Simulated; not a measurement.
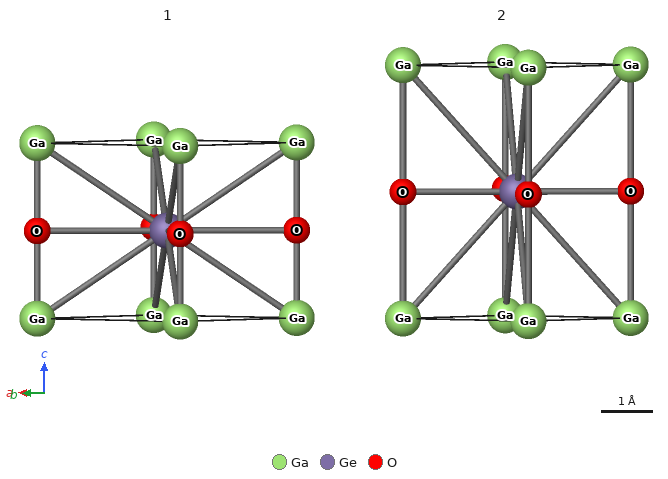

Two geometries of a crystal of GaGeO (a generated structure, set up in P4/mmm) (coarse preliminary run), drawn at one scale. One is the start of a relaxation, the other its converged end. A ball-and-stick model of the cell of the calculation, seen from a free direction.

The calculation used DFT PBE, scalar-relativistic, plane waves, PAW. (plane-wave cutoff 420 eV; k-point mesh 6 × 6 × 6; occupations gaussian; smearing width 0.1 eV; no spin polarisation; cell and atoms relaxed; force threshold 0.04 eV/Å; at most 70 steps)

> Which of the two is the end point?

Structure 2 is the relaxed one. After 14 accepted moves (19 points after the start) the energy has fallen by 437 meV per atom. All forces vanish by symmetry, so only the cell relaxes. The pressure goes from 21.63 to 0.03 GPa. The line search rejected the trial step at point 14 of the run. The SCF was repeated 4 times at an unchanged geometry on a basis and grid sized afresh for the cell, which shifted the energy by 27.2 meV per atom at most. The atoms keep their places relative to the cell (all moves are under 0.005 Å). Cell: a = b 3.630 → 3.187 Å (−12.2 %), c 3.456 → 4.990 Å (+44.4 %). Volume +11.3 %. Near-neighbour distances that change, for instance: Ga–O 1.728 → 2.495 Å, Ge–O 2.567 → 2.253 Å, Ga–Ge 3.094 → 3.362 Å. The space group stays P4/mmm (No. 123).

Cost: the PBE cell relaxation behind this (3 atoms in its input) took 29 s of wall time on one thread of Intel Xeon 6975P-C (Granite Rapids), with a peak memory of 0.39 GiB. The command was `dft run input.yaml --threads 1 --pin off --max-ram 2560MiB --backend cpu --events-out ev --progress --plain --runs-dir out`. The host was shared, and the program was a development build.
